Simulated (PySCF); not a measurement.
# C4H5FN2: a tour of settings, part 2 of 2

PySCF 2.14.0. Atoms count from 0.

## 5. Indirect couplings: PBE0/STO-3G

What the job is given:

```
{"job": {"kind": "j", "xc": "PBE0", "basis": "STO-3G", "scf": {"level_shift": 2.0, "max_cycle": 64}}, "charge": 0, "multiplicity": 1}
C     -1.706409    -0.335309     0.031953
C     -0.286736     0.088487    -0.049148
C      0.301621     1.258094    -0.431646
N      1.663211     1.173697    -0.333562
C      1.883405    -0.021810     0.098749
F      3.065871    -0.563036     0.349060
N      0.755879    -0.746348     0.297112
H     -2.345194     0.483563    -0.284879
H     -1.970673    -0.611078     1.053006
H     -1.893155    -1.194875    -0.612033
H     -0.157057     2.162644    -0.773273
H      0.690435    -1.694715     0.628634
```

Method: PBE0/STO-3G indirect spin-spin coupling, non-relativistic, gas phase.

The program printed:

```text
final grid: 105280 points
cycle   1  E = -359.3068725292  dE =  1.929e+00  |g| = 9.595e-01  |ddm| = 4.866e+00
cycle   2  E = -359.5368783697  dE = -2.300e-01  |g| = 4.654e-01  |ddm| = 6.963e-01
cycle   3  E = -359.5863151824  dE = -4.944e-02  |g| = 3.218e-01  |ddm| = 2.771e-01
cycle   4  E = -359.6098650443  dE = -2.355e-02  |g| = 2.280e-01  |ddm| = 1.870e-01
cycle   5  E = -359.6214762453  dE = -1.161e-02  |g| = 1.674e-01  |ddm| = 1.308e-01
cycle   6  E = -359.6275070181  dE = -6.031e-03  |g| = 1.274e-01  |ddm| = 9.116e-02
cycle   7  E = -359.6309742788  dE = -3.467e-03  |g| = 9.803e-02  |ddm| = 6.728e-02
cycle   8  E = -359.6329754108  dE = -2.001e-03  |g| = 7.790e-02  |ddm| = 5.205e-02
cycle   9  E = -359.6341683495  dE = -1.193e-03  |g| = 6.342e-02  |ddm| = 3.918e-02
cycle  10  E = -359.6349344695  dE = -7.661e-04  |g| = 5.193e-02  |ddm| = 3.045e-02
cycle  11  E = -359.6354364934  dE = -5.020e-04  |g| = 4.269e-02  |ddm| = 2.403e-02
cycle  12  E = -359.6357713563  dE = -3.349e-04  |g| = 3.516e-02  |ddm| = 1.926e-02
cycle  13  E = -359.6359948226  dE = -2.235e-04  |g| = 2.915e-02  |ddm| = 1.556e-02
cycle  14  E = -359.6361469458  dE = -1.521e-04  |g| = 2.427e-02  |ddm| = 1.277e-02
cycle  15  E = -359.6362519190  dE = -1.050e-04  |g| = 2.027e-02  |ddm| = 1.057e-02
cycle  16  E = -359.6363250010  dE = -7.308e-05  |g| = 1.699e-02  |ddm| = 8.866e-03
cycle  17  E = -359.6363760012  dE = -5.100e-05  |g| = 1.426e-02  |ddm| = 7.386e-03
cycle  18  E = -359.6364117406  dE = -3.574e-05  |g| = 1.200e-02  |ddm| = 6.188e-03
cycle  19  E = -359.6364369137  dE = -2.517e-05  |g| = 1.010e-02  |ddm| = 5.175e-03
cycle  20  E = -359.6364547443  dE = -1.783e-05  |g| = 8.477e-03  |ddm| = 4.302e-03
cycle  21  E = -359.6364672440  dE = -1.250e-05  |g| = 7.138e-03  |ddm| = 3.591e-03
cycle  22  E = -359.6364760909  dE = -8.847e-06  |g| = 6.020e-03  |ddm| = 3.011e-03
cycle  23  E = -359.6364823991  dE = -6.308e-06  |g| = 5.082e-03  |ddm| = 2.542e-03
cycle  24  E = -359.6364869063  dE = -4.507e-06  |g| = 4.303e-03  |ddm| = 2.160e-03
cycle  25  E = -359.6364901307  dE = -3.224e-06  |g| = 3.657e-03  |ddm| = 1.839e-03
cycle  26  E = -359.6364924582  dE = -2.328e-06  |g| = 3.109e-03  |ddm| = 1.562e-03
cycle  27  E = -359.6364941369  dE = -1.679e-06  |g| = 2.644e-03  |ddm| = 1.325e-03
cycle  28  E = -359.6364953492  dE = -1.212e-06  |g| = 2.252e-03  |ddm| = 1.129e-03
cycle  29  E = -359.6364962275  dE = -8.783e-07  |g| = 1.917e-03  |ddm| = 9.578e-04
cycle  30  E = -359.6364968617  dE = -6.342e-07  |g| = 1.631e-03  |ddm| = 8.101e-04
cycle  31  E = -359.6364973212  dE = -4.595e-07  |g| = 1.389e-03  |ddm| = 6.875e-04
cycle  32  E = -359.6364976547  dE = -3.335e-07  |g| = 1.182e-03  |ddm| = 5.833e-04
cycle  33  E = -359.6364978966  dE = -2.419e-07  |g| = 1.007e-03  |ddm| = 4.973e-04
cycle  34  E = -359.6364980720  dE = -1.754e-07  |g| = 8.605e-04  |ddm| = 4.243e-04
cycle  35  E = -359.6364981999  dE = -1.279e-07  |g| = 7.358e-04  |ddm| = 3.623e-04
cycle  36  E = -359.6364982932  dE = -9.336e-08  |g| = 6.300e-04  |ddm| = 3.102e-04
cycle  37  E = -359.6364983616  dE = -6.834e-08  |g| = 5.396e-04  |ddm| = 2.655e-04
cycle  38  E = -359.6364984116  dE = -5.009e-08  |g| = 4.629e-04  |ddm| = 2.280e-04
cycle  39  E = -359.6364984485  dE = -3.685e-08  |g| = 3.964e-04  |ddm| = 1.948e-04
cycle  40  E = -359.6364984754  dE = -2.693e-08  |g| = 3.394e-04  |ddm| = 1.658e-04
cycle  41  E = -359.6364984952  dE = -1.974e-08  |g| = 2.906e-04  |ddm| = 1.416e-04
cycle  42  E = -359.6364985096  dE = -1.447e-08  |g| = 2.487e-04  |ddm| = 1.207e-04
cycle  43  E = -359.6364985203  dE = -1.061e-08  |g| = 2.130e-04  |ddm| = 1.033e-04
cycle  44  E = -359.6364985280  dE = -7.785e-09  |g| = 1.826e-04  |ddm| = 8.842e-05
cycle  45  E = -359.6364985337  dE = -5.709e-09  |g| = 1.566e-04  |ddm| = 7.559e-05
cycle  46  E = -359.6364985379  dE = -4.200e-09  |g| = 1.347e-04  |ddm| = 6.499e-05
cycle  47  E = -359.6364985410  dE = -3.097e-09  |g| = 1.158e-04  |ddm| = 5.577e-05
cycle  48  E = -359.6364985433  dE = -2.285e-09  |g| = 9.977e-05  |ddm| = 4.797e-05
cycle  49  E = -359.6364985450  dE = -1.692e-09  |g| = 8.600e-05  |ddm| = 4.132e-05
cycle  50  E = -359.6364985463  dE = -1.251e-09  |g| = 7.420e-05  |ddm| = 3.557e-05
cycle  51  E = -359.6364985472  dE = -9.300e-10  |g| = 6.391e-05  |ddm| = 3.050e-05
cycle  52  E = -359.6364985479  dE = -6.899e-10  |g| = 5.494e-05  |ddm| = 2.609e-05
cycle  53  E = -359.6364985484  dE = -5.089e-10  |g| = 4.723e-05  |ddm| = 2.239e-05
cycle  54  E = -359.6364985488  dE = -3.778e-10  |g| = 4.057e-05  |ddm| = 1.923e-05
cycle  55  E = -359.6364985491  dE = -2.805e-10  |g| = 3.480e-05  |ddm| = 1.648e-05
cycle  56  E = -359.6364985493  dE = -2.053e-10  |g| = 2.992e-05  |ddm| = 1.421e-05
level shift removed, Fock matrix diagonalised once more
converged SCF energy = -359.6364985493

Indirect spin-spin couplings (Hz)
  i      j    bonds     total        FC       PSO       DSO        SD
  0 C    1 C    1     36.664    37.486    -1.085     0.263         -
  0 C    2 C    2     -0.204    -0.013    -0.163    -0.028         -
  0 C    3 N    3      0.085     0.018     0.053     0.035    -0.021
  0 C    4 C    3      1.104     1.196    -0.019    -0.073         -
  0 C    5 F    4     -0.774    -0.664     0.075    -0.272     0.086
  0 C    6 N    2     -0.422    -0.500     0.081     0.000    -0.003
  0 C    7 H    1    106.092   105.389    -0.038     0.741         -
  0 C    8 H    1    105.285   104.558    -0.026     0.752         -
  0 C    9 H    1    105.347   104.621    -0.026     0.752         -
  0 C   10 H    3      0.608     0.781    -0.049    -0.123         -
  0 C   11 H    3      0.107     0.209    -0.047    -0.054         -
  1 C    2 C    1     51.104    56.652    -5.880     0.332         -
  1 C    3 N    2      1.380     0.803     0.332    -0.005     0.250
  1 C    4 C    2      5.630     5.222     0.341     0.066         -
  1 C    5 F    3     -3.397    -1.751    -3.796    -0.374     2.523
  1 C    6 N    1    -12.024   -13.804     1.927    -0.145    -0.001
  1 C    7 H    2     -3.988    -3.977    -0.038     0.026         -
  1 C    8 H    2     -8.149    -8.199     0.042     0.007         -
  1 C    9 H    2     -8.139    -8.188     0.043     0.006         -
  1 C   10 H    2      2.626     3.953    -0.994    -0.333         -
  1 C   11 H    2     -0.044     1.247    -0.778    -0.513         -
  2 C    3 N    1      1.429    -0.971     2.832    -0.131    -0.301
  2 C    4 C    2     -1.921    -2.257     0.282     0.054         -
  2 C    5 F    3     -7.832    -3.037    -2.313    -0.420    -2.062
  2 C    6 N    2     -2.138    -1.774    -0.060    -0.012    -0.292
  2 C    7 H    3      1.358     1.488    -0.235     0.105         -
  2 C    8 H    3      4.232     4.554    -0.016    -0.306         -
  2 C    9 H    3      4.239     4.561    -0.017    -0.306         -
  2 C   10 H    1    149.554   148.643    -0.318     1.229         -
  2 C   11 H    3      4.296     5.110    -0.068    -0.747         -
  3 N    4 C    1      0.790    -1.446     3.230    -0.169    -0.825
  3 N    5 F    2      1.914    -4.358     8.264     0.046    -2.039
  3 N    6 N    2     -1.119    -0.781    -0.365    -0.001     0.028
  3 N    7 H    4      0.218     0.034     0.082     0.111    -0.009
  3 N    8 H    4      0.477     0.263     0.082     0.129     0.003
  3 N    9 H    4      0.477     0.263     0.081     0.130     0.003
  3 N   10 H    2     -5.148    -5.907     0.618     0.101     0.040
  3 N   11 H    3      1.483     0.805     0.330     0.311     0.037
  4 C    5 F    1   -261.359  -237.186   -22.210     1.613    -3.577
  4 C    6 N    1    -10.042   -11.598     1.885    -0.172    -0.157
  4 C    7 H    4     -0.215     0.081     0.019    -0.315         -
  4 C    8 H    4      0.703     0.913     0.024    -0.234         -
  4 C    9 H    4      0.707     0.918     0.024    -0.235         -
  4 C   10 H    3      8.098     8.575     0.086    -0.563         -
  4 C   11 H    2     -1.814    -0.670    -0.713    -0.430         -
  5 F    6 N    2      4.985    -1.855     7.391     0.003    -0.554
  5 F    7 H    5     -0.345     0.302     0.536    -1.119    -0.064
  5 F    8 H    5      0.775     1.214     0.434    -0.815    -0.058
  5 F    9 H    5      0.776     1.218     0.433    -0.817    -0.059
  5 F   10 H    4     -1.556    -0.132     0.172    -1.707     0.111
  5 F   11 H    3     -5.541    -1.945    -2.346    -0.304    -0.946
  6 N    7 H    3     -2.357    -2.493    -0.015     0.169    -0.018
  6 N    8 H    3     -0.336    -0.363     0.038    -0.013     0.002
  6 N    9 H    3     -0.329    -0.357     0.038    -0.012     0.002
  6 N   10 H    3     -1.200    -1.473     0.019     0.238     0.016
  6 N   11 H    1    -52.040   -50.780    -0.617    -0.614    -0.028
  7 H    8 H    2    -14.816   -12.899     0.612    -2.529         -
  7 H    9 H    2    -14.812   -12.895     0.613    -2.530         -
  7 H   10 H    4      0.483    -0.107    -0.270     0.860         -
  7 H   11 H    4     -1.780    -0.295     0.341    -1.827         -
  8 H    9 H    2    -15.466   -13.635     0.621    -2.452         -
  8 H   10 H    4     -2.692    -1.671     0.192    -1.213         -
  8 H   11 H    4      0.206    -0.065    -0.125     0.395         -
  9 H   10 H    4     -2.695    -1.676     0.191    -1.210         -
  9 H   11 H    4      0.197    -0.064    -0.122     0.384         -
 10 H   11 H    4     -1.214     1.135     0.310    -2.658         -
```

Run time: 7.9 s. Hardware: 1 thread of Arm Neoverse V2, shared host; peak memory 0.43 GiB.

A normal end doesn't make this result sound: the basis STO-3G is minimal. Its HOMO lies at -4.09 eV, against -5.38 eV in step 2 (LDA/6-31G), a different level, so the two don't compare directly.

## 6. Ultraviolet spectrum: BHandHLYP/6-311+G(2d,p)

Same as in step 5 but for these lines:

```diff
@@ -1,2 +1,2 @@
-{"job": {"kind": "j", "xc": "PBE0", "basis": "STO-3G", "scf": {"level_shift": 2.0, "max_cycle": 64}}, "charge": 0, "multiplicity": 1}
+{"job": {"kind": "uv", "xc": "BHandHLYP", "basis": "6-311+G(2d,p)", "nstates": 12, "ntriplets": 0, "tda": true}, "charge": 0, "multiplicity": 1}
 C     -1.706409    -0.335309     0.031953
```

Level: TDA BHandHLYP/6-311+G(2d,p), vertical, gas phase, core orbitals frozen in the response.

The program printed:

```text
coarse grid: 10656 points
cycle   1  E = -364.5929606204  dE =  1.680e+00  |g| = 6.383e-01  |ddm| = 3.863e+00
cycle   2  E = -364.5679274106  dE =  2.503e-02  |g| = 7.784e-01  |ddm| = 1.580e+00
cycle   3  E = -364.6819084698  dE = -1.140e-01  |g| = 8.483e-02  |ddm| = 7.462e-01
cycle   4  E = -364.6829355655  dE = -1.027e-03  |g| = 5.499e-02  |ddm| = 1.221e-01
cycle   5  E = -364.6835214179  dE = -5.859e-04  |g| = 9.461e-03  |ddm| = 7.248e-02
cycle   6  E = -364.6835413039  dE = -1.989e-05  |g| = 3.148e-03  |ddm| = 1.864e-02
cycle   7  E = -364.6835435440  dE = -2.240e-06  |g| = 9.270e-04  |ddm| = 4.553e-03
final grid: 105280 points
cycle   8  E = -364.6842630116  dE = -2.150e-05  |g| = 3.364e-03  |ddm| = 7.919e-02
cycle   9  E = -364.6842633293  dE = -3.177e-07  |g| = 3.327e-03  |ddm| = 9.688e-03
cycle  10  E = -364.6842653025  dE = -1.973e-06  |g| = 3.876e-04  |ddm| = 3.409e-03
cycle  11  E = -364.6842653277  dE = -2.521e-08  |g| = 1.470e-04  |ddm| = 5.457e-04
cycle  12  E = -364.6842653322  dE = -4.518e-09  |g| = 2.750e-05  |ddm| = 2.482e-04
cycle  13  E = -364.6842653324  dE = -1.800e-10  |g| = 1.568e-05  |ddm| = 4.483e-05
converged SCF energy = -364.6842653324

Static polarisability (au): isotropic 57.094, principal 39.695 61.139 70.448

Singlet excitations
state   eV       nm        f      main configurations
  1   5.5504    223.4   0.00003   H->L 0.95
  2   6.3883    194.1   0.00515   H->L+1 0.91
  3   6.6287    187.0   0.00815   H->L+2 0.84
  4   6.7132    184.7   0.10548   H->L+3 0.95
  5   6.9853    177.5   0.00228   H->L+4 0.62, H->L+7 0.16
  6   7.0557    175.7   0.22461   H->L+5 0.91
  7   7.4066    167.4   0.00554   H->L+6 0.41, H->L+7 0.29, H->L+4 0.23
  8   7.6290    162.5   0.00333   H->L+7 0.34, H->L+6 0.31, H-1->L 0.26
  9   7.6569    161.9   0.02406   H->L+9 0.55, H-1->L+5 0.11, H->L+8 0.10
 10   7.6604    161.9   0.00516   H-1->L 0.56, H->L+6 0.15, H->L+7 0.11
 11   7.9420    156.1   0.00416   H-2->L+5 0.65, H-2->L+3 0.15
 12   7.9909    155.2   0.00056   H->L+8 0.85, H->L+9 0.10
```

Wall time 18 s (1 thread of Arm Neoverse V2, shared host); peak memory 0.85 GiB.

This run: HOMO -7.37 eV, LUMO 0.31 eV; lowest singlet 5.55 eV.

## 7. Run by run: NMR shifts

Shifts (ppm) of some atoms, chosen among heavy atoms and hydrogens apart, with basis size and wall time:

```
          run     C4     C1     C2   H11   H10     N6      F5  functions  time
    LDA/6-31G  144.0  117.7  116.9  6.74  6.35  141.0  -160.7         73   8 s
wB97X/pcseg-1  155.4  127.1  125.9  7.14  6.65  145.5  -109.5        123  11 s
```

## 8. Comparing the runs: electronic excitations

Excitations and ground-state properties, with basis size and wall time:

```
                    run  lowest singlet (eV)  brightest (eV)      f  gap (eV)  α (Å³)  μ (D)  functions  time
         wB97X/def2-SVP                 7.28            9.43  0.385     11.86    7.22   4.35        123  14 s
BHandHLYP/6-311+G(2d,p)                 5.55            7.06  0.225      7.68    8.46   4.44        219  18 s
```

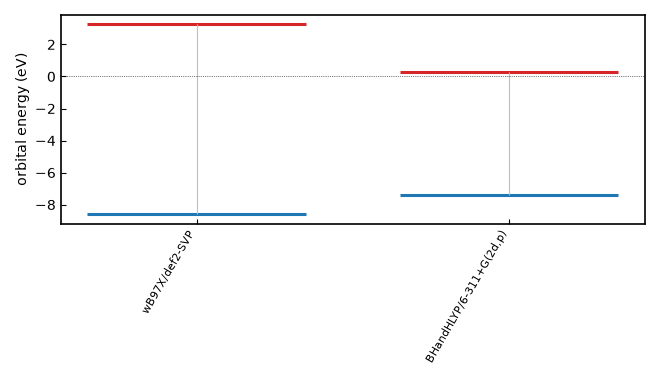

HOMO (blue) and LUMO (red) run by run.

## 9. Summary of results

This closing draws on all 2 parts.

| quantity | value |
| --- | --- |
| 13C shifts against TMS (LDA/6-31G) | 144.0, 117.7, 116.9, 10.5 ppm |
| 1H shifts against TMS (LDA/6-31G, means over atoms taken as alike) | 6.74, 6.35, 2.22 ppm |
| 15N shifts against NH3 (LDA/6-31G) | 238.0, 141.0 ppm |
| 19F shifts against CFCl3 (LDA/6-31G) | -160.7 ppm |
| surface potential, least and greatest | -2.28 V and 2.74 V |
| lowest singlet (wB97X/def2-SVP) | 7.28 eV (170 nm), f = 0.343 |
| brightest single state of those computed | state 10, 9.43 eV, f = 0.385 |
| range of the shift of F5 | -160.7 to -109.5 ppm |
| range of the lowest singlet | 5.55 to 7.28 eV |
| property runs in this session | 5, of which 0 failed and 1 gave unsound results |

What this shows: Single values in the summary come from the first run of each kind that ended normally (LDA/6-31G; wB97X/def2-SVP), which need not be the best level. At LDA/6-31G: The largest span, 393 ppm, is at N3, where the paramagnetic term is -306 ppm. NICS(1)zz of -22 ppm above the planar ring from C1 marks a diatropic (aromatic) ring current. The first singlet state (HOMO→LUMO 0.91) lies at 7.28 eV and is bright; of the 25 states computed, the strongest absorption comes from state 10 at 9.43 eV. States above −ε(HOMO) lie where TDDFT describes them poorly and they hang on the basis; the brightest is among them. The basis of wB97X/def2-SVP has no diffuse functions, so Rydberg states are missing and the high states are unreliable. Across the 2 runs the shift of F5 moves most, between -160.7 (LDA/6-31G) and -109.5 ppm (wB97X/pcseg-1). The lowest singlet runs from 5.55 eV (BHandHLYP/6-311+G(2d,p)) to 7.28 eV (wB97X/def2-SVP), while the orbital gap spans 7.68 to 11.86 eV. The lowest state need not be the same one in every run. The runs solved for a few states only, so the brightest column depends on that window.
